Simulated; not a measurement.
**H on a two-dimensional sheet of SnSeS of the 1H type: an adsorbate along a line and in height**

A grid of calculations on H on a two-dimensional sheet of SnSeS of the 1H type (3 atoms of substrate and one adsorbate in a 1 × 1 cell), to see where the energy is lowest and how it rises around there.

Method: DFT PBE+D3(BJ), scalar-relativistic, plane waves, PAW.

33 further runs of the same task are left out: 33 set aside as unsound or not needed.

### Step 1. The starting structure

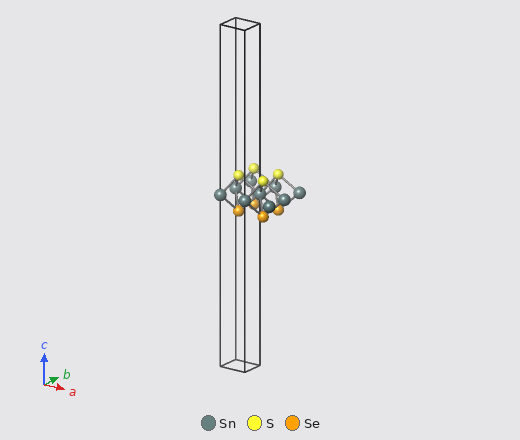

The starting structure, seen slightly off an axis (tin teal, sulfur yellow, selenium orange). 2×2×1 cells are drawn. Atoms on the faces are drawn again on the opposite ones.

Structure file:

```xyz
3
Lattice="3.6703 0.0000 0.0000 -1.8351 3.1785 0.0000 0.0000 0.0000 32.0000" Properties=species:S:1:pos:R:3 pbc="T T T"
Sn    0.0000    0.0000   16.0535
S     0.0000    2.1190   17.6397
Se    0.0000    2.1190   14.3067
```

This sheet was relaxed beforehand with the same method; its gap on the mesh is 0.16 eV.

### Step 2. The clean substrate in the cell of the map

A dipole layer in the vacuum cancels the field that periodic copies would set up if the slab's two faces differ.

Input file input.yaml:

```yaml
crystal:
  lattice:
    - [3.670259754, 0.0, 0.0]
    - [-1.835129877, 3.1785381854, 0.0]
    - [0.0, 0.0, 20.3330043968]
  atoms:
    - { symbol: Sn, position: [0.0, 0.0, 0.2826327887] }
    - { symbol: S, position: [0.3333333333, 0.6666666667, 0.3606453947] }
    - { symbol: Se, position: [0.3333333333, 0.6666666667, 0.1967244939] }
basis:
  ecutwfc: 420
kpoints:
  mp_grid: { grid: [9, 9, 1] }
hamiltonian:
  xc: pbe
  dispersion: d3bj
scf:
  occupations: { method: gaussian, width: 0.05 }
output:
  forces: true
  eigenvalues: true
efield:
  axis: 3
  dipole_correction: true
  ramp_width: 0.04
```

Command:

```console
$ dft run input.yaml --threads 1 --pin off --max-ram 3072MiB --backend cpu --events-out ev --progress --plain --runs-dir out
```

The program printed, shortened:

```text
Warning: RAYON_NUM_THREADS=1 ignored (pool sized by the plan → 1); use --threads N
[...]
Pseudopotentials: kind: paw
Pseudopotential: Sn, paw, valence charge 14, recommended cutoff 420 eV (normal), Sn.paw
Pseudopotential: S, paw, valence charge 6, recommended cutoff 420 eV (normal), S.paw
Pseudopotential: Se, paw, valence charge 16, recommended cutoff 420 eV (normal), Se.paw
Functional definition: PBE
[...]
Crystal: 3 atoms, lattice volume = 237.206 Å³
Basis set: ecut = 420 eV, 4627 PW (Γ), exchange–correlation on 50×50×288 points (8 copies of the dense FFT grid, shifted against one another)
Bands: 22, of which v1, the nominal top of the filled ones, is band 18 counted from 1 (17 counted from 0)
Symmetry: 6 space group operations
Space group: P3m1 (ITA 156), of the structure as read, at distance tolerance 6.2e-5 Å
k-points: 12 of 81 (time reversal used)
[...]
SCF iter   1: F=—  HF=-12396.310416 eV  |F-HF|=—  |Δ(HF+E_count)|=         —  Δρ=2.31e-3  dr2=4.83e-2  ethr=1.77e-3  p=-0.028 e·Å  D=-2.10e-2 V/Å  ΔV_dip=0.43 eV  dr2_dipole=7.24e-3  V_vac-E_F(+/−)=5.83/5.40 eV  ⟨swp⟩=8.7  Hψ=1544  notcnv=0
[...]
SCF iter   7: F=-12396.305661 eV  HF=-12396.305661 eV  |F-HF|=6.80e-8  |Δ(HF+E_count)|=   4.70e-7  Δρ=3.83e-6  dr2=2.00e-8  ethr=2.78e-10  p=-0.023 e·Å  D=-1.78e-2 V/Å  ΔV_dip=0.36 eV  dr2_dipole=8.69e-11  V_vac-E_F(+/−)=5.81/5.44 eV  ⟨swp⟩=7.8  Hψ=1283  notcnv=0
[...]
SCF converged after 7 iterations
Free energy (F): -12396.305661 eV
[...]
E sigma→0 (E₀):  -12396.305657 eV
Entropy (-TS):   -0.000009 eV (-0.003 meV/atom)
Fermi energy:    -1.418724 eV
Dipole field:    D = -0.017764 V/Å  (p = -0.023287 e·Å, saw-weighted, corrected)
Work function:   Φ+ = 5.8059 eV   Φ− = 5.4447 eV
Levels:          The Fermi level and band energies are counted from a zero that moves with the ramp; work functions are not
[...]
--- Forces (eV/Å), atoms counted from 1 ---
  atom   1  Sn     0.00000000    -0.00000000    -0.00621938
  atom   2  S      0.00000000    -0.00000000     0.00274008
  atom   3  Se     0.00000000    -0.00000000     0.00347082
[...]
--- Band table (eV; the first three rows and the last of 12) ---
  k-point 0: bands = ["-48.6300", "-48.6300", "-48.6062", "-48.6062", "-48.5984", "-23.3952", "-23.3952", "-23.3082", "-23.2950", "-23.2950", "-15.6383", "-14.2059", "-8.0415", "-3.4524", "-2.7306", "-2.7306", "-1.5316", "-1.5316", "-0.9224", "2.3662", "2.8615", "2.8615"]
[...]
```

It took 4.1 s on 1 thread of Arm Neoverse V2, shared host; peak memory 0.4 GiB.

From the log: gap on the mesh 0.24 eV (a mesh can miss band crossings, so it may be none); dipole along +c -0.023 e·Å per cell.

### Step 3. Plan of the scan

Atoms count from 1 in the order of the input.

H is moved along a line over the surface and along the normal, above a rigid substrate.

First coordinate, position of H4 along the long diagonal of the hexagonal surface cell, from above S2: 9 values from 0.00 to 5.65 Å, periodic. Second coordinate, height of H4 above the plane of S2: 8 values from −0.30 to 3.11 Å.

Nothing else is relaxed. Points are written as (first, second).

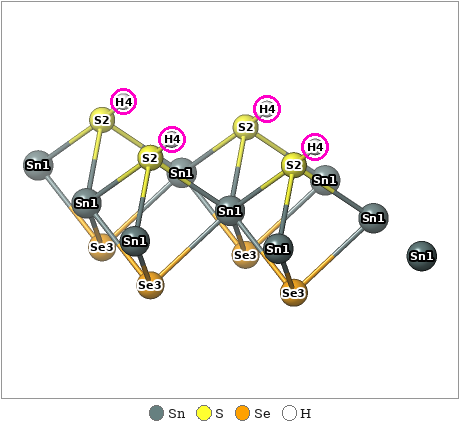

The geometry at (0.71 Å, 0.61 Å). Rings mark the moved atoms.

Below, 8 of the grid's runs; all are launched alike.

### Step 4. Grid point (0.71 Å, 0.61 Å)

Changes to input.yaml since step 2:

```diff
@@ -9,2 +9,3 @@
     - { symbol: Se, position: [0.3333333333, 0.6666666667, 0.1967244939] }
+    - { symbol: H, position: [0.4444444444, 0.5555555556, 0.3906458801], spin: 1.0 }
 basis:
@@ -21,2 +22,9 @@
   eigenvalues: true
+  populations: true
+  write_density: true
+  write_potential: true
+  elf: true
+  volumetric_format: npy
+magnetization:
+  spin_polarized: true
 efield:
```

Command:

```console
$ dft run input.yaml --threads 1 --pin off --max-ram 3072MiB --backend cpu --events-out ev --progress --plain --runs-dir out
```

The program printed, shortened:

```text
Warning: RAYON_NUM_THREADS=1 ignored (pool sized by the plan → 1); use --threads N
[...]
[... 4 set-up lines as earlier in the session ...]
Pseudopotential: H, paw, valence charge 1, recommended cutoff 420 eV (normal), H.paw
[... 1 set-up line as earlier in the session ...]
[...]
Crystal: 4 atoms, lattice volume = 237.206 Å³
Basis set: ecut = 420 eV, 4627 PW (Γ), exchange–correlation on 50×50×288 points (8 copies of the dense FFT grid, shifted against one another)
Bands: 23, of which v1, the nominal top of the filled ones, is band 19 counted from 1 (18 counted from 0)
Symmetry: 2 space group operations
k-points: 25 of 81 (time reversal used)
[...]
Starting moments: Σ|m| = 1 μB on 1 of 4 sites
[...]
WARN: the starting moments were not kept: the SCF closed with an absolute magnetisation of 8.3e-6 μB, where they sum to 1 μB in size (1 site). That is at most 0.1 of that sum. Measured as dr2_m measures the in/out step, that magnetisation stands 6.9e-12 eV from none, at or under the [...]
Per-site moments (μB) at R_I (Å): [(-1.4554454719651034e-6, 1.0918709496652776), (-7.739510624997523e-8, 0.3849795930669689), (-8.792755700421416e-7, 1.1327979565779274), (-2.0534631804541116e-7, 0.3849795930669689)]
Free energy (F): -12406.589264 eV
[...]
E sigma→0 (E₀):  -12406.587124 eV
Entropy (-TS):   -0.004279 eV (-1.070 meV/atom)
Fermi energy:    -0.591265 eV
Dipole field:    D = 0.073779 V/Å  (p = 0.096716 e·Å, saw-weighted, corrected)
Work function:   Φ+ = 3.9667 eV   Φ− = 5.4669 eV
Levels:          The Fermi level and band energies are counted from a zero that moves with the ramp; work functions are not
[...]
--- Forces (eV/Å), atoms counted from 1 ---
  atom   1  Sn    -0.60882984     0.35150807    -2.80781213
  atom   2  S    -22.18498291    12.80850585   -20.20002875
  atom   3  Se     0.06841453    -0.03949915     0.04881178
  atom   4  H     22.72539937   -13.12051544    22.95900591
[...]
--- Band table (eV; the first three rows and the last of 50) ---
[... band rows left out ...]
[...]
--- Löwdin populations: 4 sites ---
  site symbol       q [e]    m [muB]
     0     Sn     13.5108    -0.0000
     1      S      6.1658    -0.0000
     2     Se     16.2035    -0.0000
     3      H      0.8511    -0.0000
  spilling = 0.007265 (of n_electrons = 37.000000)
```

It took 54 s on 1 thread of Arm Neoverse V2, shared host; peak memory 0.56 GiB.

Read from this run: work function 3.97 eV (top face), 5.47 eV (bottom face); dipole along +c 0.097 e·Å per cell.

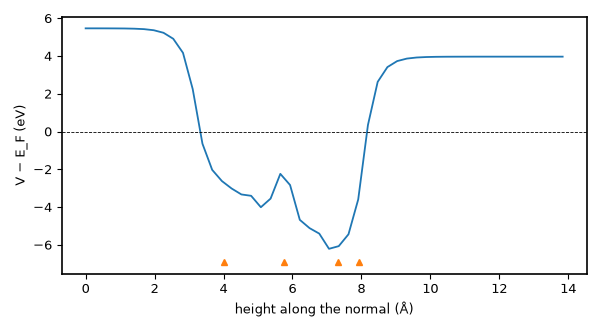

Plane-averaged electrostatic potential energy of an electron across the slab, counted from the Fermi level; triangles mark the atomic planes. The flat parts are the vacuum levels.

By site:

```csv
atom,Löwdin electrons
Sn1,13.51
S2,6.17
Se3,16.20
H4,0.85
```

The Löwdin counts miss 0.27 of the 37 electrons, which the atomic orbitals do not span, so they are no charges.

Axes a, b and c in the maps are those of this run's conventional cell (a, b, c = 6.357, 3.670, 20.333 Å).

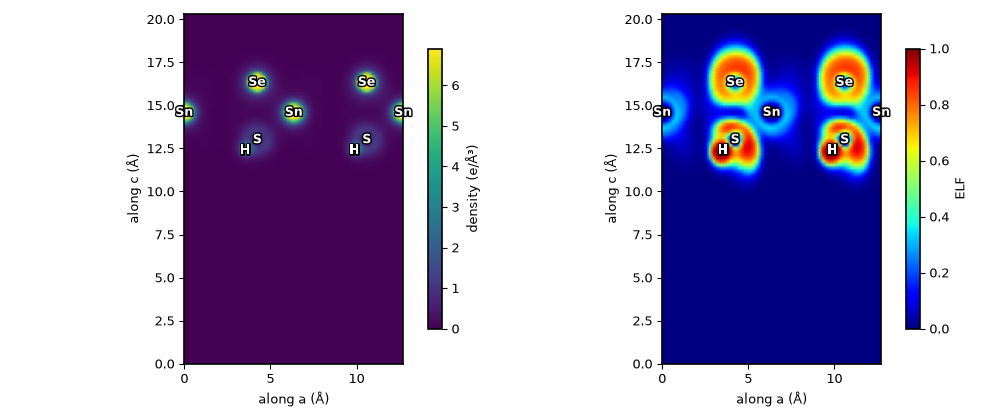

Density (left) and ELF (right) in a lattice plane of the grid's cell (edges 6.36 and 20.33 Å, at 0.000 of the third edge), which holds Sn and S and Se and H. Only atoms in the plane are labelled; the density scale stops at 6.91 e/Å³. Both are smooth fields of the valence electrons: close to the nuclei they are not physical.

Outside the cores ELF peaks at 1.00 at H; 0.92 beside S, off the lines to its neighbours, 0.9 Å from S; 0.85 beside Se, off the lines to its neighbours, 0.9 Å from Se.

### Step 5. The run at (1.41 Å, 1.91 Å)

Changes to input.yaml since step 4:

```diff
@@ -9,3 +9,3 @@
     - { symbol: Se, position: [0.3333333333, 0.6666666667, 0.1967244939] }
-    - { symbol: H, position: [0.4444444444, 0.5555555556, 0.3906458801], spin: 1.0 }
+    - { symbol: H, position: [0.5555555556, 0.4444444444, 0.4545813406], spin: 1.0 }
 basis:
@@ -23,6 +23,2 @@
   populations: true
-  write_density: true
-  write_potential: true
-  elf: true
-  volumetric_format: npy
 magnetization:
```

Command:

```console
$ dft run input.yaml --threads 1 --pin off --max-ram 3072MiB --backend cpu --events-out ev --progress --plain --runs-dir out
```

The program printed, shortened:

```text
[...]
this state was not tested for a lower state beside it, because the mixer in use, unlike msr1, does not test its closes by its own steps (another_mixer; see scf.mixing.algorithm and scf.lower_state_search)
SCF converged after 17 iterations
Magnetization: 0.9980 μB (18.9990 up, 18.0010 down)
Absolute magnetization: 1.0680 μB (∫|ρ↑−ρ↓|, with the PAW one-centre terms)
Spin contamination: 0.0283 ħ² per cell (⟨S²⟩ above its minimum at these occupations)
Per-site moments (μB) at R_I (Å): [(0.02691490189712779, 1.0918709496652776), (0.04818092695414607, 0.9799610202001748), (0.055755817973584046, 1.1327979565779274), (0.6317790874775367, 0.9799610202001748)]
Free energy (F): -12410.061519 eV
[...]
E sigma→0 (E₀):  -12410.061155 eV
Entropy (-TS):   -0.000727 eV (-0.182 meV/atom)
Fermi energy:    -1.387979 eV
Dipole field:    D = -0.015288 V/Å  (p = -0.020041 e·Å, saw-weighted, corrected)
Work function:   Φ+ = 5.8392 eV   Φ− = 5.5283 eV
Levels:          The Fermi level and band energies are counted from a zero that moves with the ramp; work functions are not
[...]
--- Forces (eV/Å), atoms counted from 1 ---
  atom   1  Sn    -0.01964944     0.01134461    -0.16081633
  atom   2  S      0.06630347    -0.03828033     0.50458713
  atom   3  Se     0.07073390    -0.04083824     0.01561619
  atom   4  H     -0.11739265     0.06777668    -0.35942307
[...]
--- Band table (eV; the first three rows and the last of 50) ---
[... band rows left out ...]
[...]
--- Löwdin populations: 4 sites ---
  site symbol       q [e]    m [muB]
     0     Sn     13.3409     0.0528
     1      S      6.2727     0.0398
     2     Se     16.2331     0.0851
     3      H      1.0101     0.8103
  spilling = 0.003871 (of n_electrons = 37.000000)
```

Run time: 37 s. Hardware: 1 thread of Arm Neoverse V2, shared host; peak memory 0.56 GiB.

Read from this run: work function 5.84 eV (top face), 5.53 eV (bottom face); gap on the mesh 0.03 eV, too small against the smearing to count; dipole along +c -0.020 e·Å per cell.

### Step 6. Grid point (2.12 Å, −0.30 Å)

Changes to input.yaml since step 5:

```diff
@@ -9,3 +9,3 @@
     - { symbol: Se, position: [0.3333333333, 0.6666666667, 0.1967244939] }
-    - { symbol: H, position: [0.5555555556, 0.4444444444, 0.4545813406], spin: 1.0 }
+    - { symbol: H, position: [0.6666666667, 0.3333333333, 0.3458910577], spin: 1.0 }
 basis:
```

Command:

```console
$ dft run input.yaml --threads 1 --pin off --max-ram 3072MiB --backend cpu --events-out ev --progress --plain --runs-dir out
```

The program printed, shortened:

```text
[...]
WARN: the starting moments were not kept: the SCF closed with an absolute magnetisation of 4.9e-6 μB, where they sum to 1 μB in size (1 site). That is at most 0.1 of that sum. Measured as dr2_m measures the in/out step, that magnetisation stands 2.6e-12 eV from none, at or under the [...]
this state was not tested for a lower state beside it, because the mixer in use, unlike msr1, does not test its closes by its own steps (another_mixer; see scf.mixing.algorithm and scf.lower_state_search)
SCF converged after 26 iterations
Magnetization: 0.0000 μB (18.5000 up, 18.5000 down)
Absolute magnetization: 0.0000 μB (∫|ρ↑−ρ↓|, with the PAW one-centre terms)
Spin contamination: 0.0000 ħ² per cell (⟨S²⟩ above its minimum at these occupations)
Per-site moments (μB) at R_I (Å): [(1.7383776866791261e-7, 1.0225223700438977), (-3.481837652388001e-7, 0.8828144639423221), (1.0523562381633202e-6, 1.1327979566426363), (6.121201974712578e-7, 0.8828144639423221)]
Free energy (F): -12410.456329 eV
[...]
E sigma→0 (E₀):  -12410.455835 eV
Entropy (-TS):   -0.000987 eV (-0.247 meV/atom)
Fermi energy:    -1.404297 eV
Dipole field:    D = 0.008543 V/Å  (p = 0.011199 e·Å, saw-weighted, corrected)
Work function:   Φ+ = 5.5995 eV   Φ− = 5.7732 eV
Levels:          The Fermi level and band energies are counted from a zero that moves with the ramp; work functions are not
[...]
--- Forces (eV/Å), atoms counted from 1 ---
  atom   1  Sn    -0.00000000    -0.00000000    -1.59524873
  atom   2  S      0.00000000     0.00000000     0.54599785
  atom   3  Se     0.00000000     0.00000000     0.18563389
  atom   4  H      0.00000000    -0.00000000     0.86361609
[...]
--- Band table (eV; the first three rows and the last of 24) ---
[... band rows left out ...]
[...]
--- Löwdin populations: 4 sites ---
  site symbol       q [e]    m [muB]
     0     Sn     13.3970     0.0000
     1      S      6.1865    -0.0000
     2     Se     16.2155     0.0000
     3      H      1.0216     0.0000
  spilling = 0.004847 (of n_electrons = 37.000000)
```

Wall time 25 s (1 thread of Arm Neoverse V2, shared host); peak memory 0.47 GiB.

This gives work function 5.60 eV (top face), 5.77 eV (bottom face); dipole along +c 0.011 e·Å per cell.

### Step 7. Grid point (2.12 Å, 0.61 Å)

Changes to input.yaml since step 6:

```diff
@@ -9,3 +9,3 @@
     - { symbol: Se, position: [0.3333333333, 0.6666666667, 0.1967244939] }
-    - { symbol: H, position: [0.6666666667, 0.3333333333, 0.3458910577], spin: 1.0 }
+    - { symbol: H, position: [0.6666666667, 0.3333333333, 0.3906458801], spin: 1.0 }
 basis:
```

Command:

```console
$ dft run input.yaml --threads 1 --pin off --max-ram 3072MiB --backend cpu --events-out ev --progress --plain --runs-dir out
```

The program printed, shortened:

```text
[...]
WARN: the starting moments were not kept: the SCF closed with an absolute magnetisation of 4.9e-6 μB, where they sum to 1 μB in size (1 site). That is at most 0.1 of that sum. Measured as dr2_m measures the in/out step, that magnetisation stands 1.6e-12 eV from none, at or under the [...]
SCF converged after 23 iterations
Magnetization: 0.0000 μB (18.5000 up, 18.5000 down)
Absolute magnetization: 0.0000 μB (∫|ρ↑−ρ↓|, with the PAW one-centre terms)
Spin contamination: 0.0000 ħ² per cell (⟨S²⟩ above its minimum at these occupations)
Per-site moments (μB) at R_I (Å): [(5.621992231318835e-7, 1.0918709497324126), (4.7666060099072604e-7, 0.9095946659276161), (-1.186847294605407e-6, 1.1327979566426363), (5.090844658114094e-7, 0.9095946659276161)]
Free energy (F): -12410.758828 eV
[...]
E sigma→0 (E₀):  -12410.757450 eV
Entropy (-TS):   -0.002757 eV (-0.689 meV/atom)
Fermi energy:    -1.212013 eV
Dipole field:    D = 0.013517 V/Å  (p = 0.017720 e·Å, saw-weighted, corrected)
Work function:   Φ+ = 5.3537 eV   Φ− = 5.6285 eV
Levels:          The Fermi level and band energies are counted from a zero that moves with the ramp; work functions are not
[...]
--- Forces (eV/Å), atoms counted from 1 ---
  atom   1  Sn    -0.00000000     0.00000000    -1.66807899
  atom   2  S      0.00000000     0.00000000     1.87722833
  atom   3  Se    -0.00000000    -0.00000000    -0.03447960
  atom   4  H     -0.00000000     0.00000000    -0.17467878
[...]
--- Band table (eV; the first three rows and the last of 24) ---
  k-point 0 ↑: bands = ["-48.2743", "-48.2743", "-48.2607", "-48.2607", "-48.2562", "-22.8610", "-22.8610", "-22.7968", "-22.7828", "-22.7828", "-15.7828", "-14.2284", "-8.1028", "-3.9176", "-3.1011", "-3.1011", "-1.9486", "-1.2080", "-1.2080", "0.4771", "2.9158", "2.9158", "3.3456"]
[...]
--- Löwdin populations: 4 sites ---
  site symbol       q [e]    m [muB]
     0     Sn     13.4396     0.0000
     1      S      6.2076     0.0000
     2     Se     16.2088    -0.0000
     3      H      0.9876     0.0000
  spilling = 0.004225 (of n_electrons = 37.000000)
```

Run time: 24 s. Hardware: 1 thread of Arm Neoverse V2, shared host; peak memory 0.47 GiB.

From the log: work function 5.35 eV (top face), 5.63 eV (bottom face); dipole along +c 0.018 e·Å per cell.

### Step 8. Grid point (4.24 Å, 3.11 Å)

Changes to input.yaml since step 7:

```diff
@@ -9,3 +9,3 @@
     - { symbol: Se, position: [0.3333333333, 0.6666666667, 0.1967244939] }
-    - { symbol: H, position: [0.6666666667, 0.3333333333, 0.3906458801], spin: 1.0 }
+    - { symbol: H, position: [1.0, 0.0, 0.5135986888], spin: 1.0 }
 basis:
```

Command:

```console
$ dft run input.yaml --threads 1 --pin off --max-ram 3072MiB --backend cpu --events-out ev --progress --plain --runs-dir out
```

The program printed, shortened:

```text
Warning: RAYON_NUM_THREADS=1 ignored (pool sized by the plan → 1); use --threads N
[...]
[... 6 set-up lines as earlier in the session ...]
[...]
Crystal: 4 atoms, lattice volume = 237.206 Å³
Basis set: ecut = 420 eV, 4627 PW (Γ), exchange–correlation on 50×50×288 points (8 copies of the dense FFT grid, shifted against one another)
Bands: 23, of which v1, the nominal top of the filled ones, is band 19 counted from 1 (18 counted from 0)
[... 1 set-up line as earlier in the session ...]
k-points: 12 of 81 (time reversal used)
[...]
Free energy (F): -12409.952069 eV
[...]
E sigma→0 (E₀):  -12409.952064 eV
Entropy (-TS):   -0.000009 eV (-0.002 meV/atom)
Fermi energy:    -1.319566 eV
Dipole field:    D = -0.015880 V/Å  (p = -0.020817 e·Å, saw-weighted, corrected)
Work function:   Φ+ = 5.7687 eV   Φ− = 5.4458 eV
Levels:          The Fermi level and band energies are counted from a zero that moves with the ramp; work functions are not
[...]
--- Forces (eV/Å), atoms counted from 1 ---
  atom   1  Sn    -0.00000000     0.00000000    -0.00164361
  atom   2  S      0.00000000    -0.00000000     0.02916134
  atom   3  Se     0.00000000    -0.00000000     0.00447372
  atom   4  H     -0.00000000    -0.00000000    -0.03199207
[...]
--- Band table (eV; the first three rows and the last of 24) ---
[... band rows left out ...]
[...]
--- Löwdin populations: 4 sites ---
  site symbol       q [e]    m [muB]
     0     Sn     13.3103     0.0023
     1      S      6.3107     0.0007
     2     Se     16.2396     0.0035
     3      H      0.9982     0.9913
  spilling = 0.003816 (of n_electrons = 37.000000)
```

Wall time 25 s (1 thread of Arm Neoverse V2, shared host); peak memory 0.47 GiB.

This gives gap on the mesh 0.23 eV (a mesh can miss band crossings, so it may be none); dipole along +c -0.021 e·Å per cell.

[end of part 1 of 2]
